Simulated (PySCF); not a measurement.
## B₂O₃: geometry relaxation

- system: B₂O₃ (boron oxide (B2O3))
- method: BP86/def2-SVP, RKS (PySCF 2.14.0)

The geometry comes from this level: GFN2-xTB symmetrised. Figures and captions count atoms from 1; the log counts them from 0 in places.

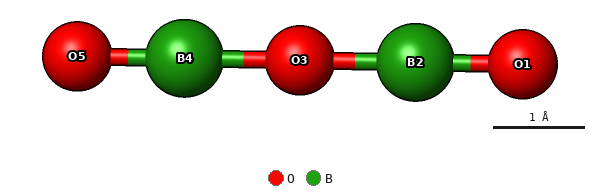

Figure 1. The starting structure (ball-and-stick view, seen at a tilt; atoms are numbered from 1 in the order of the input). Bond lengths as drawn: B–O 1.19 to 1.29 Å.

Summary:

- outcome: converged
- total energy: −275.326648 hartree
- basis functions: 70
- HOMO: −8.44 eV
- LUMO: −1.52 eV
- zero-point energy: 0.018539 hartree
- dipole moment: 0.00 D
- wavenumbers, lowest and highest: 41 and 2150 cm⁻¹
- hardware: 1 thread of Arm Neoverse V1, 24 GiB of memory available, shared host
- wall time: 1.9 min
- peak memory: 1 GiB

Input (run.py):
```python
import numpy
from pyscf import gto, dft, symm
from pyscf.hessian import thermo
from pyscf.geomopt.geometric_solver import kernel as optimise

mol = gto.M(
    atom='''
O    0.000000   0.000000  -2.480454
B    0.000000   0.000000  -1.285911
O    0.000000   0.000000   0.000000
B    0.000000   0.000000   1.285911
O    0.000000   0.000000   2.480454
''',
    charge=0,
    max_memory=1860,
    basis='def2-svp',
    verbose=3,
)

calc0 = dft.RKS(mol)
calc0.xc = 'bp86'
calc0.grids.level = 4
calc0.conv_tol = 1e-10
converged, mol_eq = optimise(calc0, maxsteps=80)
print('converged:', converged)
print(mol_eq.tostring())

calc0.reset(mol_eq)
mol = mol_eq
calc0.kernel()
etot = calc0.e_tot
print('Final energy', etot)
hess = calc0.Hessian().kernel()
modes = thermo.harmonic_analysis(mol, hess)
print('frequencies (1/cm)', numpy.round(modes['freq_wavenumber'], 1))
symm.geom.TOLERANCE = 1e-3  # for the symmetry number
th = thermo.thermo(calc0, modes['freq_au'], 298.15, 101325)
thermo.dump_thermo(mol, th)
```

Launched with:
```bash
OMP_NUM_THREADS=1 python run.py
```

What the program printed:
```
#|     Arguments passed to driver run_optimizer():      |#
customengine              <pyscf.geomopt.geometric_solver.PySCFEngine object>
maxiter                   80
----------------------------------------------------------
Custom engine selected.
Bonds will be generated from interatomic distances less than 1.20 times sum of covalent radii
15 internal coordinates being used (instead of 15 Cartesians)
Internal coordinate system (atoms numbered from 1):
Distance 1-2
Distance 2-3
Distance 3-4
Distance 4-5
LinearAngleX 1-2-3
LinearAngleY 1-2-3
LinearAngleX 2-3-4
LinearAngleY 2-3-4
LinearAngleX 3-4-5
LinearAngleY 3-4-5
Translation-X 1-5
Translation-Y 1-5
Translation-Z 1-5
Rotation-A 1-5
Rotation-B 1-5
Rotation-C 1-5
<class 'geometric.internal.Distance'> : 4
<class 'geometric.internal.LinearAngle'> : 6
<class 'geometric.internal.TranslationX'> : 1
<class 'geometric.internal.TranslationY'> : 1
<class 'geometric.internal.TranslationZ'> : 1
<class 'geometric.internal.RotationA'> : 1
<class 'geometric.internal.RotationB'> : 1
<class 'geometric.internal.RotationC'> : 1
> ===== Optimization Info: ====
> Job type: Energy minimization
> Maximum number of optimization cycles: 80
> Initial / maximum trust radius (Angstrom): 0.100 / 0.300
> Convergence Criteria:
> Will converge when all 5 criteria are reached:
>  |Delta-E| < 1.00e-06
>  RMS-Grad  < 3.00e-04
>  Max-Grad  < 4.50e-04
>  RMS-Disp  < 1.20e-03
>  Max-Disp  < 1.80e-03
> === End Optimization Info ===

Geometry optimization cycle 1
Cartesian coordinates (Angstrom)
 Atom        New coordinates             dX        dY        dZ
   O   0.000000   0.000000  -2.480454    0.000000  0.000000  0.000000
   B   0.000000   0.000000  -1.285911    0.000000  0.000000  0.000000
   O   0.000000   0.000000   0.000000    0.000000  0.000000  0.000000
   B   0.000000   0.000000   1.285911    0.000000  0.000000  0.000000
   O   0.000000   0.000000   2.480454    0.000000  0.000000 -0.000000

WARN: Mole.unit (angstrom) is changed to Bohr

converged SCF energy = -275.322053203653
--------------- RKS_Scanner gradients ---------------
         x                y                z
0 O    -0.0000000000     0.0000000000     0.0459060696
1 B    -0.0000000000    -0.0000000000    -0.0059644750
2 O     0.0000000000     0.0000000000     0.0000000000
3 B    -0.0000000000    -0.0000000000     0.0059644750
4 O    -0.0000000000     0.0000000000    -0.0459060696
----------------------------------------------
cycle 1: E = -275.322053204  dE = -275.322  norm(grad) = 0.0654667
Step    0 : Gradient = 2.928e-02/4.591e-02 (rms/max) Energy = -275.3220532037
Hessian Eigenvalues: 5.00000e-02 5.00000e-02 5.00000e-02 ... 7.12629e-01 1.07614e+00 1.07614e+00

Geometry optimization cycle 2
Cartesian coordinates (Angstrom)
 Atom        New coordinates             dX        dY        dZ
   O   0.000000  -0.000000  -2.532687    0.000000 -0.000000 -0.052233
   B   0.000000  -0.000000  -1.315570    0.000000 -0.000000 -0.029659
   O  -0.000000  -0.000000  -0.000000   -0.000000 -0.000000 -0.000000
   B  -0.000000  -0.000000   1.315570   -0.000000 -0.000000  0.029659
   O   0.000000  -0.000000   2.532687    0.000000 -0.000000  0.052233
converged SCF energy = -275.326591175471
--------------- RKS_Scanner gradients ---------------
         x                y                z
0 O     0.0000000000    -0.0000000000     0.0044633560
1 B     0.0000000000     0.0000000000     0.0000128856
2 O     0.0000000000    -0.0000000000     0.0000000001
3 B     0.0000000000    -0.0000000000    -0.0000128859
4 O    -0.0000000000     0.0000000000    -0.0044633558
----------------------------------------------
cycle 2: E = -275.326591175  dE = -0.00453797  norm(grad) = 0.00631216
Step    1 : Displace = 3.799e-02/5.223e-02 (rms/max) Trust = 1.000e-01 (=) Grad = 2.823e-03/4.463e-03 (rms/max) E (change) = -275.3265911755 (-4.538e-03) Quality = 1.081
Hessian Eigenvalues: 5.00000e-02 5.00000e-02 5.00000e-02 ... 7.12629e-01 1.03694e+00 1.07614e+00

Geometry optimization cycle 3
Cartesian coordinates (Angstrom)
 Atom        New coordinates             dX        dY        dZ
   O   0.000000   0.000000  -2.538858   -0.000000  0.000000 -0.006171
   B  -0.000000   0.000000  -1.319287   -0.000000  0.000000 -0.003717
   O  -0.000000  -0.000000  -0.000000   -0.000000 -0.000000 -0.000000
   B   0.000000  -0.000000   1.319287    0.000000 -0.000000  0.003717
   O   0.000000  -0.000000   2.538858    0.000000 -0.000000  0.006171
converged SCF energy = -275.326647637213
--------------- RKS_Scanner gradients ---------------
         x                y                z
0 O    -0.0000000000     0.0000000000     0.0002942548
1 B    -0.0000000000    -0.0000000000     0.0001697368
2 O    -0.0000000000    -0.0000000000    -0.0000000007
3 B    -0.0000000000     0.0000000000    -0.0001697342
4 O     0.0000000000    -0.0000000000    -0.0002942568
----------------------------------------------
cycle 3: E = -275.326647637  dE = -5.64617e-05  norm(grad) = 0.000480409
Step    2 : Displace = 4.556e-03/6.171e-03 (rms/max) Trust = 1.414e-01 (+) Grad = 2.148e-04/2.943e-04 (rms/max) E (change) = -275.3266476372 (-5.646e-05) Quality = 1.083
Hessian Eigenvalues: 5.00000e-02 5.00000e-02 5.00000e-02 ... 7.12629e-01 1.02947e+00 1.07614e+00

Geometry optimization cycle 4
Cartesian coordinates (Angstrom)
 Atom        New coordinates             dX        dY        dZ
   O   0.000000   0.000000  -2.539461    0.000000  0.000000 -0.000603
   B   0.000000   0.000000  -1.319705    0.000000  0.000000 -0.000418
   O   0.000000   0.000000  -0.000000    0.000000  0.000000 -0.000000
   B  -0.000000   0.000000   1.319705   -0.000000  0.000000  0.000418
   O  -0.000000   0.000000   2.539461   -0.000000  0.000000  0.000603
converged SCF energy = -275.326648165693
--------------- RKS_Scanner gradients ---------------
         x                y                z
0 O     0.0000000000    -0.0000000000    -0.0000202308
1 B     0.0000000000     0.0000000000     0.0000401262
2 O     0.0000000000     0.0000000000    -0.0000000010
3 B    -0.0000000000    -0.0000000000    -0.0000401228
4 O     0.0000000000     0.0000000000     0.0000202282
----------------------------------------------
cycle 4: E = -275.326648166  dE = -5.2848e-07  norm(grad) = 6.35485e-05
```

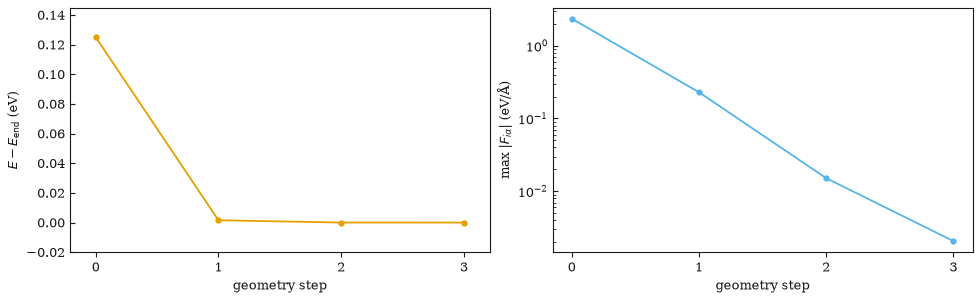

Figure 2. Progress of the relaxation, step by step (steps are counted from 0).

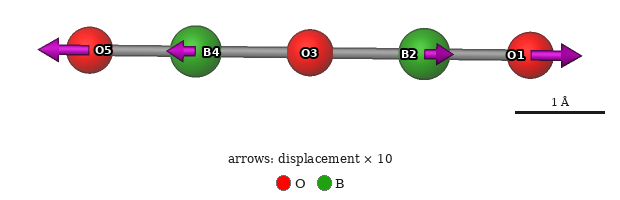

Figure 3. The starting structure with the displacements as pink arrows, magnified 10 times (ball-and-stick view, seen at a tilt). The two geometries are laid on each other by the best rigid fit. The largest moves after the best rigid fit, 0.059 Å, are those of O1 and O5. By element the largest moves are O 0.059 Å, B 0.034 Å. Among the contacts that change: B2–O3 1.286 → 1.320 Å, B4–O5 1.195 → 1.220 Å. The energy falls by 0.125 eV in 3 geometry steps. Largest force component: 2.4 eV/Å at the start, 0.0021 eV/Å at the end. (Atoms are counted from 1 in the order of the input.)

```
Step    3 : Displace = 4.637e-04/6.026e-04 (rms/max) Trust = 2.000e-01 (+) Grad = 2.842e-05/4.013e-05 (rms/max) E (change) = -275.3266481657 (-5.285e-07) Quality = 1.127
Hessian Eigenvalues: 5.00000e-02 5.00000e-02 5.00000e-02 ... 7.12629e-01 1.02947e+00 1.07614e+00
Converged! =D

converged: True
O           0.00000000        0.00000000       -2.53946054
B           0.00000000        0.00000000       -1.31970458
O           0.00000000        0.00000000       -0.00000000
B          -0.00000000        0.00000000        1.31970458
O          -0.00000000        0.00000000        2.53946054
converged SCF energy = -275.326648165706
Final energy -275.3266481657059
frequencies (1/cm) [  40.8   40.8  455.3  455.3  464.5  464.5  664.5 1303.4 2099.1 2149.7]
temperature 298.1500 [K]
pressure 101325.00 [Pa]
Rotational constants [GHz] inf 2.07119 2.07119
Symmetry number 2
Zero-point energy (ZPE) 0.01854 [Eh]   48674.249 [J/mol]
                           tot       elec      trans        rot        vib
Entropy [J/mol/K]       288.867      0.000    161.663     69.118     58.085
Cv [J/mol/K]             64.207      0.000     12.472      8.314     43.420
Cp [J/mol/K]             72.521      0.000     20.786      8.314     43.420
Internal energy [J/mol]                      3718.434   2478.956  56209.839
Internal energy [Eh]   -275.30288  -275.32665
Enthalpy [J/mol]                             6197.391   2478.956  56209.839
Enthalpy [Eh]          -275.30193
Gibbs free energy [J/mol]                  -42002.526 -18128.703  38891.831
Gibbs free energy [Eh] -275.33474
```

Trajectory as extended XYZ (Å, eV, eV/Å), 4 frames, from step=0 to step=3:
```
5
Properties=species:S:1:pos:R:3:forces:R:3 step=0 energy=-7491.89473
O     0.0000    0.0000   -2.4805    0.0000   0.0000  -2.3606
B     0.0000    0.0000   -1.2859    0.0000   0.0000   0.3067
O     0.0000    0.0000    0.0000    0.0000   0.0000   0.0000
B     0.0000    0.0000    1.2859    0.0000   0.0000  -0.3067
O     0.0000    0.0000    2.4805    0.0000   0.0000   2.3606
5
Properties=species:S:1:pos:R:3:forces:R:3 step=1 energy=-7492.01822
O     0.0000    0.0000   -2.5327    0.0000   0.0000  -0.2295
B     0.0000    0.0000   -1.3156    0.0000   0.0000  -0.0007
O     0.0000    0.0000    0.0000    0.0000   0.0000   0.0000
B     0.0000    0.0000    1.3156    0.0000   0.0000   0.0007
O     0.0000    0.0000    2.5327    0.0000   0.0000   0.2295
5
Properties=species:S:1:pos:R:3:forces:R:3 step=2 energy=-7492.01975
O     0.0000    0.0000   -2.5389    0.0000   0.0000  -0.0151
B     0.0000    0.0000   -1.3193    0.0000   0.0000  -0.0087
O     0.0000    0.0000    0.0000    0.0000   0.0000   0.0000
B     0.0000    0.0000    1.3193    0.0000   0.0000   0.0087
O     0.0000    0.0000    2.5389    0.0000   0.0000   0.0151
5
Properties=species:S:1:pos:R:3:forces:R:3 step=3 energy=-7492.01977
O     0.0000    0.0000   -2.5395    0.0000   0.0000   0.0010
B     0.0000    0.0000   -1.3197    0.0000   0.0000  -0.0021
O     0.0000    0.0000    0.0000    0.0000   0.0000   0.0000
B     0.0000    0.0000    1.3197    0.0000   0.0000   0.0021
O     0.0000    0.0000    2.5395    0.0000   0.0000  -0.0010
```

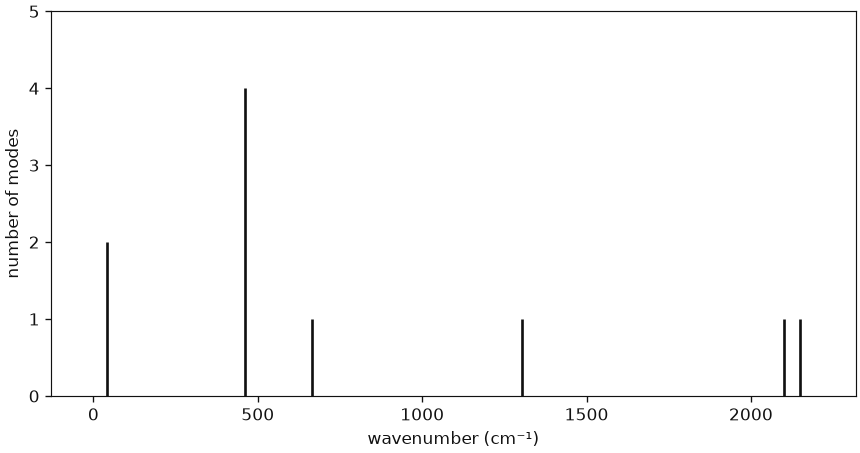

Figure 4. Harmonic vibrational wavenumbers from the force constants; neighbouring modes closer than 10 cm⁻¹ are counted in one stick. 10 modes from 41 to 2150 cm⁻¹, none imaginary.

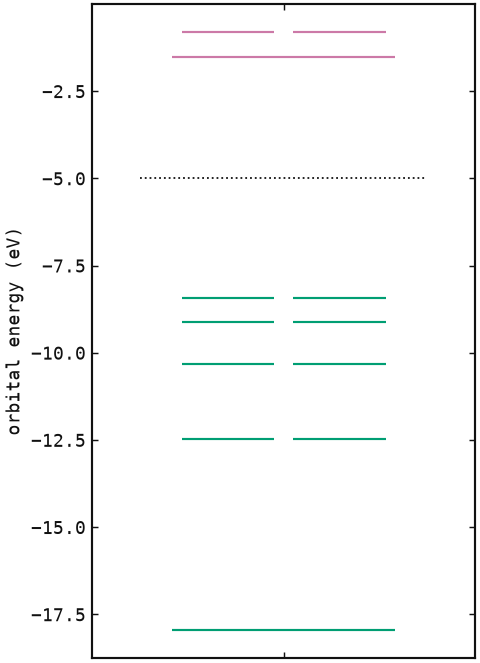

Figure 5. Orbital energies near the frontier; the dotted line parts filled from empty levels, and levels within 0.02 eV of each other stand side by side. Highest filled −8.44 eV, lowest empty −1.52 eV, 6.92 eV apart.
